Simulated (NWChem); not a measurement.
**GW calculation, with input and output: CH5FOSi**

System: CH5FOSi.
Method: G0W0 (PW91)/x2c-TZVPall, RKS, ZORA (NWChem 7.3.0).

The geometry comes from this level: PBE0-D4/def2-TZVP.

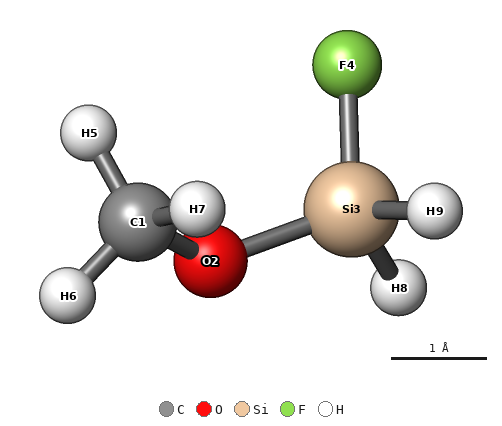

Fig. 1: The structure (ball-and-stick view, seen at a tilt; atoms are numbered from 1 in the order of the input). Bond lengths as drawn: C–H 1.09 to 1.10 Å, C–O 1.41 Å, F–Si 1.60 Å, H–Si 1.47 to 1.48 Å and O–Si 1.62 Å.

## The input
```
start input
title "CH5FOSi PW91"
memory stack 880 mb heap 220 mb global 1100 mb
charge 0
geometry units angstrom noautosym nocenter noautoz
load format xyz input.xyz
end
basis spherical
* library x2c-TZVPall
end
basis "ri basis" spherical bse
* library cc-pVTZ-RIFIT
end
relativistic
zora on
end
dft
xc xperdew91 perdew91
mult 1
grid medium
convergence energy 1e-05
direct
noprint "final vectors analysis"
end
gw
method analytic
states alpha occ 5 vir 3
end
task dft gw
```

## File input.xyz
```
9
CH5FOSi PW91
C     -0.280200     1.150700    -0.688400
O     -0.743600    -0.064200    -0.138000
Si     0.168900    -1.127700     0.679900
F      1.202000    -1.865200    -0.290100
H      0.189600     0.979000    -1.660800
H     -1.135900     1.813600    -0.823000
H      0.443400     1.643500    -0.029000
H     -0.748200    -2.141700     1.231900
H      0.992400    -0.434200     1.700300
```

Command:
```bash
nwchem input.nw > input.out
```

## Output
```
Northwest Computational Chemistry Package (NWChem) 7.3.0
             --------------------------------------------------------

           Job information
           ---------------

    nwchem branch   = 7.3.0
    use scalapack   = T
    input           = input.nw
    prefix          = input.
    data base       = ./input.db
    status          = startup
    nproc           =        1

           Memory information
           ------------------

    heap     =     28835834 doubles =      220.0 Mbytes
    stack    =    115343359 doubles =      880.0 Mbytes
    global   =    144179200 doubles =     1100.0 Mbytes (distinct from heap & stack)
    total    =    288358393 doubles =     2200.0 Mbytes
    verify   = yes
    hardfail = no

           Directory information
           ---------------------

  0 permanent = .
  0 scratch   = .

                                NWChem Input Module
                                -------------------

                                   CH5FOSi PW91
                                   ------------

 Scaling coordinates for geometry "geometry" by  1.889725989
 (inverse scale =  0.529177249)

                             Geometry "geometry" -> ""
                             -------------------------

 Output coordinates in angstroms (scale by  1.889725989 to convert to a.u.)

  No.       Tag          Charge          X              Y              Z
 ---- ---------------- ---------- -------------- -------------- --------------
    1 C                    6.0000    -0.28020000     1.15070000    -0.68840000
    2 O                    8.0000    -0.74360000    -0.06420000    -0.13800000
    3 Si                  14.0000     0.16890000    -1.12770000     0.67990000
    4 F                    9.0000     1.20200000    -1.86520000    -0.29010000
    5 H                    1.0000     0.18960000     0.97900000    -1.66080000
    6 H                    1.0000    -1.13590000     1.81360000    -0.82300000
    7 H                    1.0000     0.44340000     1.64350000    -0.02900000
    8 H                    1.0000    -0.74820000    -2.14170000     1.23190000
    9 H                    1.0000     0.99240000    -0.43420000     1.70030000

      Atomic Mass
      -----------

      C                 12.000000
      O                 15.994910
      Si                27.976930
      F                 18.998400
      H                  1.007825

 Effective nuclear repulsion energy (a.u.)     182.2719877534

            Nuclear Dipole moment (a.u.)
            ----------------------------
        X                 Y               Z
 ---------------- ---------------- ----------------
    10.0040204109   -45.9653170010     3.9546295763

            XYZ format geometry
            -------------------
     9
 geometry
 C                    -0.28020000     1.15070000    -0.68840000
 O                    -0.74360000    -0.06420000    -0.13800000
 Si                    0.16890000    -1.12770000     0.67990000
 F                     1.20200000    -1.86520000    -0.29010000
 H                     0.18960000     0.97900000    -1.66080000
 H                    -1.13590000     1.81360000    -0.82300000
 H                     0.44340000     1.64350000    -0.02900000
 H                    -0.74820000    -2.14170000     1.23190000
 H                     0.99240000    -0.43420000     1.70030000

 ==============================================================================
                                internuclear distances
 ------------------------------------------------------------------------------
       center one      |      center two      | atomic units |  angstroms
 ------------------------------------------------------------------------------
    2 O                |   1 C                |     2.66824  |     1.41197
    3 Si               |   2 O                |     3.06616  |     1.62254
    4 F                |   3 Si               |     3.01889  |     1.59753
    5 H                |   1 C                |     2.06643  |     1.09351
    6 H                |   1 C                |     2.06125  |     1.09077
    7 H                |   1 C                |     2.07118  |     1.09602
    8 H                |   3 Si               |     2.78629  |     1.47444
    9 H                |   3 Si               |     2.80311  |     1.48334
 ------------------------------------------------------------------------------
                         number of included internuclear distances:          8
 ==============================================================================

 ==============================================================================
                                 internuclear angles
 ------------------------------------------------------------------------------
        center 1       |       center 2       |       center 3       |  degrees
 ------------------------------------------------------------------------------
    2 O                |   1 C                |   5 H                |   110.64
    2 O                |   1 C                |   6 H                |   108.27
    2 O                |   1 C                |   7 H                |   111.66
    5 H                |   1 C                |   6 H                |   108.83
    5 H                |   1 C                |   7 H                |   108.78
    6 H                |   1 C                |   7 H                |   108.60
    1 C                |   2 O                |   3 Si               |   125.16
    2 O                |   3 Si               |   4 F                |   111.11
    2 O                |   3 Si               |   8 H                |   106.84
    2 O                |   3 Si               |   9 H                |   110.64
    4 F                |   3 Si               |   8 H                |   108.18
    4 F                |   3 Si               |   9 H                |   105.93
    8 H                |   3 Si               |   9 H                |   114.16
 ------------------------------------------------------------------------------
                            number of included internuclear angles:         13
 ==============================================================================

 Summary of "ao basis" -> "" (spherical)
 ------------------------------------------------------------------------------
       Tag                 Description            Shells   Functions and Types
 ---------------- ------------------------------  ------  ---------------------
 *                        x2c-TZVPall                 on all atoms

 Summary of "ri basis" -> "" (spherical)
 ------------------------------------------------------------------------------
       Tag                 Description            Shells   Functions and Types
 ---------------- ------------------------------  ------  ---------------------
 *                       cc-pVTZ-RIFIT                on all atoms

  perdew91 is a nonlocal functional; adding pw91lda local functional.

                                 NWChem GW Module
                                 ----------------

                                   CH5FOSi PW91

                                 NWChem DFT Module
                                 -----------------

                                   CH5FOSi PW91

                      Basis "ao basis" -> "ao basis" (spherical)
                      -----
  [basis functions not shown]

 Summary of "ao basis" -> "ao basis" (spherical)
 ------------------------------------------------------------------------------
       Tag                 Description            Shells   Functions and Types
 ---------------- ------------------------------  ------  ---------------------
 C                        x2c-TZVPall               11       31   5s3p2d1f
 O                        x2c-TZVPall               11       31   5s3p2d1f
 Si                       x2c-TZVPall               13       37   5s5p2d1f
 F                        x2c-TZVPall               11       31   5s3p2d1f
 H                        x2c-TZVPall                4        6   3s1p

 Summary of "ao basis" -> "ao basis" (spherical)
 ------------------------------------------------------------------------------
       Tag                 Description            Shells   Functions and Types
 ---------------- ------------------------------  ------  ---------------------
 C                        x2c-TZVPall               11       31   5s3p2d1f
 O                        x2c-TZVPall               11       31   5s3p2d1f
 Si                       x2c-TZVPall               13       37   5s5p2d1f
 F                        x2c-TZVPall               11       31   5s3p2d1f
 H                        x2c-TZVPall                4        6   3s1p

  Caching 1-el integrals

            General Information
            -------------------
          SCF calculation type: DFT
          Wavefunction type:  closed shell.
          No. of atoms     :     9
          No. of electrons :    42
           Alpha electrons :    21
            Beta electrons :    21
          Charge           :     0
          Spin multiplicity:     1
          Use of symmetry is: off; symmetry adaption is: off
          Maximum number of iterations:  50
          This is a Direct SCF calculation.
          AO basis - number of functions:   160
                     number of shells:    66
          Convergence on energy requested:  1.00D-05
          Convergence on density requested:  1.00D-05
          Convergence on gradient requested:  5.00D-04

              XC Information
              --------------
                 Perdew 1991   Exchange Functional  1.000
                Perdew 1991 Correlation Functional  1.000 non-local
            Perdew 1991 LDA Correlation Functional  1.000 local

             Grid Information
             ----------------
          Grid used for XC integration:  medium
          Radial quadrature: Mura-Knowles
          Angular quadrature: Lebedev.
          Tag              B.-S. Rad. Rad. Pts. Rad. Cut. Ang. Pts.
          ---              ---------- --------- --------- ---------
          C                   0.70       49          11.0       434
          O                   0.60       49           8.0       434
          Si                  1.10       88          11.0       590
          F                   0.50       49          12.0       434
          H                   0.35       45          12.0       434
          Grid pruning is: on
          Number of quadrature shells:   460
          Spatial weights used:  Erf1

          Convergence Information
          -----------------------
          Convergence aids based upon iterative change in
          total energy or number of iterations.
          Levelshifting, if invoked, occurs when the
          HOMO/LUMO gap drops below (HL_TOL):  1.00D-02
          DIIS, if invoked, will attempt to extrapolate
          using up to (NFOCK): 10 stored Fock matrices.

                    Damping( 0%)  Levelshifting(0.5)       DIIS
                  --------------- ------------------- ---------------
          dE  on:    start            ASAP                start
          dE off:    2 iters         50 iters            50 iters

      Screening Tolerance Information
      -------------------------------
          Density screening/tol_rho:  1.00D-10
          AO Gaussian exp screening on grid/accAOfunc:  12
          CD Gaussian exp screening on grid/accCDfunc:  20
          XC Gaussian exp screening on grid/accXCfunc:  20
          Schwarz screening/accCoul:  1.00D-08

 dft: using ZORA

      Superposition of Atomic Density Guess
      -------------------------------------

 Sum of atomic energies:        -503.11109610
          Performing ZORA calculations
          ----------------------------

 Read atomic ZORA corrections from ./input.zora_sf

 dft_zora_read: failed to open./input.zora_sf
       Generating atomic ZORA corrections
       ----------------------------------

 In dft_scf:: zora:Knucl= F

 Grid_pts file          = ./input.gridpts.0
 Record size in doubles =  12289        No. of grid_pts per rec  =   3070
 Max. records in memory =     99        Max. recs in file   = *********

 Wrote atomic ZORA corrections to ./input.zora_sf

      Superposition of Atomic Density Guess
      -------------------------------------

 Sum of atomic energies:        -503.11109610

      Non-variational initial energy
      ------------------------------

 Total energy =    -504.589968
 1-e energy   =   -1057.872675
 2-e energy   =     371.010719
 HOMO         =      -0.394027
 LUMO         =       0.057755

   Time after variat. SCF:     14.6
   Time prior to 1st pass:     14.6

           Memory utilization after 1st SCF pass:
           Heap Space remaining (MW):        0.00                 625
          Stack Space remaining (MW):      115.29           115291068

   convergence    iter        energy       DeltaE   RMS-Dens  Diis-err    time
 ---------------- ----- ----------------- --------- --------- ---------  ------
 d= 0,ls=0.0,diis     1   -506.8067160879 -6.89D+02  7.31D-03  1.83D+00    18.8
 d= 0,ls=0.0,diis     2   -506.6484248857  1.58D-01  5.36D-03  3.04D+00    23.1
 d= 0,ls=0.0,diis     3   -506.8797594379 -2.31D-01  1.43D-03  3.95D-01    27.3
 d= 0,ls=0.0,diis     4   -506.9073854778 -2.76D-02  5.48D-04  1.42D-02    31.6
 d= 0,ls=0.0,diis     5   -506.9085555011 -1.17D-03  1.92D-04  4.11D-03    36.1
  Resetting Diis
 d= 0,ls=0.0,diis     6   -506.9089267911 -3.71D-04  6.05D-05  4.06D-04    40.8
 d= 0,ls=0.0,diis     7   -506.9089582923 -3.15D-05  3.41D-05  2.75D-05    46.2
 d= 0,ls=0.0,diis     8   -506.9089532404  5.05D-06  2.06D-05  8.41D-05    50.7
 d= 0,ls=0.0,diis     9   -506.9089610950 -7.85D-06  3.49D-06  1.29D-06    55.3
(nogshift,skip_gshiftAOev,done_Fji)=( 1,F,F)

         Total DFT energy =     -506.908961094991
      One electron energy =    -1062.855384748433
           Coulomb energy =      421.071048124552
    Exchange-Corr. energy =      -47.396612224533
 Nuclear repulsion energy =      182.271987753422

       Scaling correction =        0.422447258195

 Numeric. integr. density =       42.000003438245

     Total iterative time =     40.7s

 center of mass
 --------------
 x =   0.28447536 y =  -1.23595147 z =   0.08183122

 moments of inertia (a.u.)
 ------------------
         441.021252112085         154.000689271199          -5.020770045077
         154.000689271199         241.372204572891          88.785987467611
          -5.020770045077          88.785987467611         480.418931836616

     Multipole analysis of the density
     ---------------------------------

     L   x y z        total         alpha         beta         nuclear
     -   - - -        -----         -----         ----         -------
     0   0 0 0      0.000000    -21.000000    -21.000000     42.000000

     1   1 0 0     -0.052633     -5.028327     -5.028327     10.004020
     1   0 1 0      0.594466     23.279892     23.279892    -45.965317
     1   0 0 1      0.099026     -1.927802     -1.927802      3.954630

     2   2 0 0    -24.950114    -50.622413    -50.622413     76.294712
     2   1 1 0      0.860392     43.945648     43.945648    -87.030905
     2   1 0 1      0.303637     -3.098621     -3.098621      6.500879
     2   0 2 0    -23.247519   -134.497591   -134.497591    245.747662
     2   0 1 1     -1.642480     29.691821     29.691821    -61.026122
     2   0 0 2    -22.645874    -43.587257    -43.587257     64.528639

                             ***********************
                             ***        GW       ***
                             ***********************

                      Basis "ri basis" -> "ri basis" (spherical)
                      -----
  [basis functions not shown]

 Summary of "ri basis" -> "ri basis" (spherical)
 ------------------------------------------------------------------------------
       Tag                 Description            Shells   Functions and Types
 ---------------- ------------------------------  ------  ---------------------
 C                       cc-pVTZ-RIFIT              23       81   8s6p5d3f1g
 O                       cc-pVTZ-RIFIT              23       81   8s6p5d3f1g
 Si                      cc-pVTZ-RIFIT              32      122   10s8p7d5f2g
 F                       cc-pVTZ-RIFIT              23       81   8s6p5d3f1g
 H                       cc-pVTZ-RIFIT              10       30   4s3p2d1f

                 Memory Information
                 ------------------
          Available GA per process is          1099.6 MBs
          Available stack per process is        880.0 MBs
          Available heap per process is           0.0 MBs

          Peak memory in Initialization
              Peak GA per process is                 17.2 MBs
              Peak stack per process is               0.3 MBs
              Peak heap per process is               17.9 MBs
              Memory not in MA per process            0.0 MBs

          Peak memory in AFF Calculation
              Peak GA per process is                 91.3 MBs
              Peak stack per process is              65.0 MBs
              Peak heap per process is                0.0 MBs
              Memory not in MA per process           65.0 MBs

          Computing 2-center integrals
          Computing Inverse Cholesky factor
          Computing 3-center integrals
          Computing V_xc ...

 Grid_pts file          = ./input.gridpts.0
 Record size in doubles =  12289        No. of grid_pts per rec  =   3070
 Max. records in memory =     99        Max. recs in file   = *********

          Computing Sigma_x
          Computing RPA polarizability
          Solving quasiparticle equations

                  Alpha Orbitals
          State     Energy (eV)     Error (eV)
          -----------------------------------
@GW        17        -14.412           0.003
@GW        18        -13.562           0.003
@GW        19        -12.049           0.002
@GW        20        -11.132           0.002
@GW        21        -10.684           0.002
@GW        22          2.787           0.002
@GW        23          2.812           0.002
@GW        24          3.585           0.002

   Applying  -3.4169 eV scissor-shift to rest of particle states

   Applying   2.8988 eV scissor-shift to rest of hole states

     GW Timing Statistics
   ------------------------
   Init.   :          0.1s
     ERIs  :          2.3s
     Distr.:          0.1s
     Vxc   :          1.1s
   Sigma_x :          0.0s
   RPA     :          6.3s
   Wmn     :          0.2s
   Sigma_c :          0.1s
   GW total:         10.1s

 Task  times  cpu:       65.4s     wall:       65.4s
 Total times  cpu:       65.5s     wall:       65.5s
```

## Results in brief

| quantity | value |
| --- | --- |
| outcome | converged |
| total energy | −506.908961 hartree |
| basis functions | 160 |
| dipole moment | 1.54 D |
| hardware | 1 thread of Intel Xeon (Sapphire Rapids), 16 GiB of memory available, shared host |
| wall time | 66 s |
| peak memory | 0.41 GiB |
